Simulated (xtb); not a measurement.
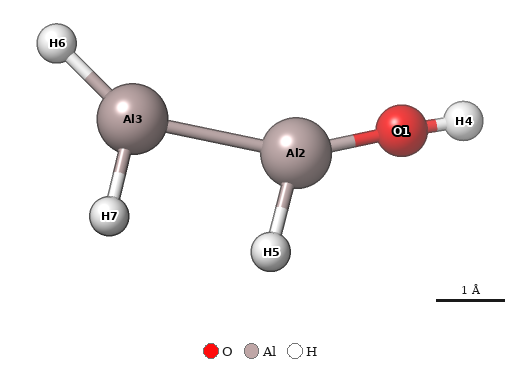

*The structure as given in the input (ball-and-stick view, seen at a tilt; atoms are numbered from 1 in the order of the input). Sticks mark near contacts.*

Bond lengths as drawn: Al–Al 2.49 Å, Al–H 1.59 to 1.62 Å, Al–O 1.65 Å and H–O 0.95 Å.

## Al2H4O (charge +1): property calculation

- system: Al2H4O, charge +1, multiplicity 2
- method: GFN2-xTB (xtb 6.7.1)

The geometry is that of the parent species in another charge or spin state. The geometry comes from this level: GFN2-xTB.

Input (geom.xyz)
```
7
Al2H4O
O     -1.85616000    -0.80238000    -1.21474000
Al    -0.55698000    -0.11529000    -0.46966000
Al     1.26423000     0.04011000     1.22433000
H     -2.60457000    -1.16222000    -1.67755000
H      0.01043000     1.29787000    -1.01483000
H      1.94548000    -0.68914000     2.47353000
H      1.79757000     1.43106000     0.67891000
```

File xtb.inp
```
$cube
   step=0.4
$write
   density=true
   spin density=true
$end
```

Launch command:
```bash
xtb geom.xyz -I xtb.inp --chrg 1 --uhf 1 | tee run.log
```

The program's output
```
* xtb version 6.7.1
   ID    Z sym.   atoms
    1    8 O      1
    2   13 Al     2, 3
    3    1 H      4-7

           -------------------------------------------------
          |                Calculation Setup                |
           -------------------------------------------------

          program call               : xtb geom.xyz -I xtb.inp --chrg 1 --uhf 1
          coordinate file            : geom.xyz
          omp threads                :                     1

           -------------------------------------------------
          |                 G F N 2 - x T B                 |
           -------------------------------------------------

      * Hamiltonian:
        H0-scaling (s, p, d)           1.850000    2.230000    2.230000
        zeta-weighting                 0.500000
      * Dispersion:
        s8                             2.700000
        a1                             0.520000
        a2                             5.000000
        s9                             5.000000
      * Repulsion:
        kExp                           1.500000    1.000000
        rExp                           1.000000
      * Coulomb:
        alpha                          2.000000
        third order                    shell-resolved
        anisotropic                    true
        a3                             3.000000
        a5                             4.000000
        cn-shift                       1.200000
        cn-exp                         4.000000
        max-rad                        5.000000

          ...................................................
          :                      SETUP                      :
          :.................................................:
          :  # basis functions                  28          :
          :  # atomic orbitals                  26          :
          :  # shells                           12          :
          :  # electrons                        15          :
          :  max. iterations                   250          :
          :  Hamiltonian                  GFN2-xTB          :
          :  restarted?                      false          :
          :  GBSA solvation                  false          :
          :  PC potential                    false          :
          :  electronic temp.          300.0000000     K    :
          :  accuracy                    1.0000000          :
          :  -> integral cutoff          0.2500000E+02      :
          :  -> integral neglect         0.1000000E-07      :
          :  -> SCF convergence          0.1000000E-05 Eh   :
          :  -> wf. convergence          0.1000000E-03 e    :
          :  Broyden damping             0.4000000          :
          :  net charge                          1          :
          :  unpaired electrons                  1          :
          ...................................................

 iter      E             dE          RMSdq      gap      omega  full diag
   1     -7.7855385 -0.778554E+01  0.264E+01    2.30       0.0  T
   2     -7.8797654 -0.942269E-01  0.171E+01    2.39       1.0  T
   3     -7.8808635 -0.109808E-02  0.259E+00    2.78       1.0  T
   4     -7.8854575 -0.459399E-02  0.109E+00    2.80       1.0  T
   5     -7.8858990 -0.441547E-03  0.707E-01    2.82       1.0  T
   6     -7.8860298 -0.130777E-03  0.318E-01    2.81       1.0  T
   7     -7.8860311 -0.133230E-05  0.107E-01    2.79       1.0  T
   8     -7.8860367 -0.560219E-05  0.358E-02    2.79       1.1  T
   9     -7.8860375 -0.787687E-06  0.198E-02    2.80       1.9  T
  10     -7.8860376 -0.663862E-07  0.987E-03    2.80       3.8  T
  11     -7.8860376 -0.258144E-07  0.297E-03    2.80      12.7  T
  12     -7.8860376 -0.214353E-08  0.419E-04    2.80      90.1  T
  13     -7.8860376 -0.132053E-09  0.187E-04    2.80     201.7  T

   *** convergence criteria satisfied after 13 iterations ***

         #    Occupation            Energy/Eh            Energy/eV
      -------------------------------------------------------------
         1        2.0000           -0.8585916             -23.3635
         2        2.0000           -0.7639204             -20.7873
         3        2.0000           -0.7101211             -19.3234
         4        2.0000           -0.6663424             -18.1321
         5        2.0000           -0.6647647             -18.0892
         6        2.0000           -0.6396180             -17.4049
         7        2.0000           -0.6052999             -16.4710
         8        1.0000           -0.5777053             -15.7202 (HOMO)
         9                         -0.4749418             -12.9238 (LUMO)
        10                         -0.4558256             -12.4036
        11                         -0.4339962             -11.8096
        12                         -0.4132924             -11.2463
        13                         -0.3923805             -10.6772
       ...                                ...                  ...
        26                          1.6860211              45.8790
      -------------------------------------------------------------
                  HL-Gap            0.1027635 Eh            2.7963 eV
             Fermi-level           -0.5589131 Eh          -15.2088 eV

 SCC (total)                   0 d,  0 h,  0 min,  0.003 sec
 SCC setup                      ...        0 min,  0.000 sec (  1.853%)
 Dispersion                     ...        0 min,  0.000 sec (  0.725%)
 classical contributions        ...        0 min,  0.000 sec (  0.309%)
 integral evaluation            ...        0 min,  0.001 sec ( 17.381%)
 iterations                     ...        0 min,  0.002 sec ( 53.267%)
 molecular gradient             ...        0 min,  0.001 sec ( 23.800%)
 printout                       ...        0 min,  0.000 sec (  1.961%)

         :::::::::::::::::::::::::::::::::::::::::::::::::::::
         ::                     SUMMARY                     ::
         :::::::::::::::::::::::::::::::::::::::::::::::::::::
         :: total energy              -7.829053093191 Eh    ::
         :: gradient norm              0.055311911884 Eh/a0 ::
         :: HOMO-LUMO gap              2.796336495492 eV    ::
         ::.................................................::
         :: SCC energy                -7.886037805882 Eh    ::
         :: -> isotropic ES            0.148221753064 Eh    ::
         :: -> anisotropic ES         -0.009410284019 Eh    ::
         :: -> anisotropic XC         -0.019244157634 Eh    ::
         :: -> dispersion             -0.001900303599 Eh    ::
         :: repulsion energy           0.056984712691 Eh    ::
         :: add. restraining           0.000000000000 Eh    ::
         :: total charge               1.000000000000 e     ::
         :::::::::::::::::::::::::::::::::::::::::::::::::::::

           -------------------------------------------------
          |                Property Printout                |
           -------------------------------------------------

    * Orbital Energies and Occupations

         #    Occupation            Energy/Eh            Energy/eV
      -------------------------------------------------------------
         1        2.0000           -0.8585916             -23.3635
         2        2.0000           -0.7639204             -20.7873
         3        2.0000           -0.7101211             -19.3234
         4        2.0000           -0.6663424             -18.1321
         5        2.0000           -0.6647647             -18.0892
         6        2.0000           -0.6396180             -17.4049
         7        2.0000           -0.6052999             -16.4710
         8        1.0000           -0.5777053             -15.7202 (HOMO)
         9                         -0.4749418             -12.9238 (LUMO)
        10                         -0.4558256             -12.4036
        11                         -0.4339962             -11.8096
        12                         -0.4132924             -11.2463
        13                         -0.3923805             -10.6772
        14                         -0.3890765             -10.5873
        15                         -0.3331612              -9.0658
        16                         -0.2800180              -7.6197
        17                         -0.2381399              -6.4801
        18                         -0.2195770              -5.9750
        19                         -0.1321134              -3.5950
       ...                                ...                  ...
        26                          1.6860211              45.8790
      -------------------------------------------------------------
                  HL-Gap            0.1027635 Eh            2.7963 eV
             Fermi-level           -0.5589131 Eh          -15.2088 eV

     #   Z          covCN         q      C6AA      α(0)
     1   8 O        1.541    -0.363    20.218     6.066
     2  13 Al       2.543     0.433    93.419    19.809
     3  13 Al       2.686     0.497    90.896    19.453
     4   1 H        0.806     0.383     0.517     1.130
     5   1 H        0.859     0.078     2.013     2.223
     6   1 H        0.867     0.005     2.988     2.707
     7   1 H        0.871    -0.033     3.729     3.024

 Mol. C6AA /au·bohr⁶  :        842.888091
 Mol. C8AA /au·bohr⁸  :      51056.661404
 Mol. α(0) /au        :         54.410979

Wiberg/Mayer (AO) data.
largest (>0.10) Wiberg bond orders for each atom

 ---------------------------------------------------------------------------
     #   Z sym  total        # sym  WBO       # sym  WBO       # sym  WBO
 ---------------------------------------------------------------------------
     1   8 O    2.493 --     2 Al   1.631     4 H    0.805
     2  13 Al   3.298 --     1 O    1.631     3 Al   0.756     5 H    0.683
                             7 H    0.134
     3  13 Al   2.643 --     6 H    0.855     7 H    0.783     2 Al   0.756
                             5 H    0.218
     4   1 H    0.851 --     1 O    0.805
     5   1 H    0.960 --     2 Al   0.683     3 Al   0.218
     6   1 H    0.991 --     3 Al   0.855
     7   1 H    0.993 --     3 Al   0.783     2 Al   0.134
 ---------------------------------------------------------------------------

Topologies differ in total number of bonds
Writing topology from bond orders to xtbtopo.mol

molecular dipole:
                 x           y           z       tot (Debye)
 q only:        0.028      -0.253       0.217
   full:       -0.002      -0.444       0.334       1.412
molecular quadrupole (traceless):
                xx          xy          yy          xz          yz          zz
 q only:        4.535       3.104      -5.277       9.216       1.588       0.743
  q+dip:        4.521       4.086      -5.084      10.509       0.782       0.563
   full:        4.706       0.266      -5.291       3.767       4.917       0.585

 cube_pthr     :   0.050
 cube_step     :   0.400
 cube_boundoffset     :   3.000
 non-zero P (%):   5.665   nmat:      23
 Grid Boundaries (x y z) :
   6.6764243809265746        5.7043114678993270        7.6742942610323972
  -7.9219239724026602       -5.1962774965563678       -6.1701100603570200
 Total # of points       36260
 writing spindensity.cub
 N    (numint) :  0.314
cpu  time for cube

 cube_pthr     :   0.050
 cube_step     :   0.400
 cube_boundoffset     :   3.000
 non-zero P (%):  37.438   nmat:     152
 Grid Boundaries (x y z) :
   6.6764243809265746        5.7043114678993270        7.6742942610323972
  -7.9219239724026602       -5.1962774965563678       -6.1701100603570200
 Total # of points       36260
 writing density.cub
 N    (numint) : 10.881
cpu  time for cube

           -------------------------------------------------
          | TOTAL ENERGY               -7.829053093191 Eh   |
          | GRADIENT NORM               0.055311911884 Eh/α |
          | HOMO-LUMO GAP               2.796336495492 eV   |
           -------------------------------------------------

------------------------------------------------------------------------
------------------------------------------------------------------------
 total:
 *  cpu-time:     0 d,  0 h,  0 min,  0.351 sec
 * ratio c/w:     1.000 speedup
 SCF:
 *  cpu-time:     0 d,  0 h,  0 min,  0.003 sec
 * ratio c/w:     0.996 speedup
```

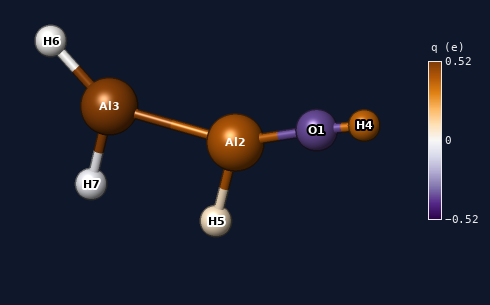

*Mulliken charges, as the colour of each atom (ball-and-stick view, seen at a tilt; atoms are numbered from 1 in the order of the input).*

By element: O −0.36, Al +0.43 to +0.50 and H −0.03 to +0.38 e.

Results in brief

```csv
quantity,value
outcome,converged
electrons treated,15
total energy,−7.829053 hartree
dispersion energy,−0.001900 hartree
basis functions,28
hardware,"1 thread of Intel Xeon (Granite Rapids), 64 GiB of memory available, shared host"
peak memory,0.074 GiB
```
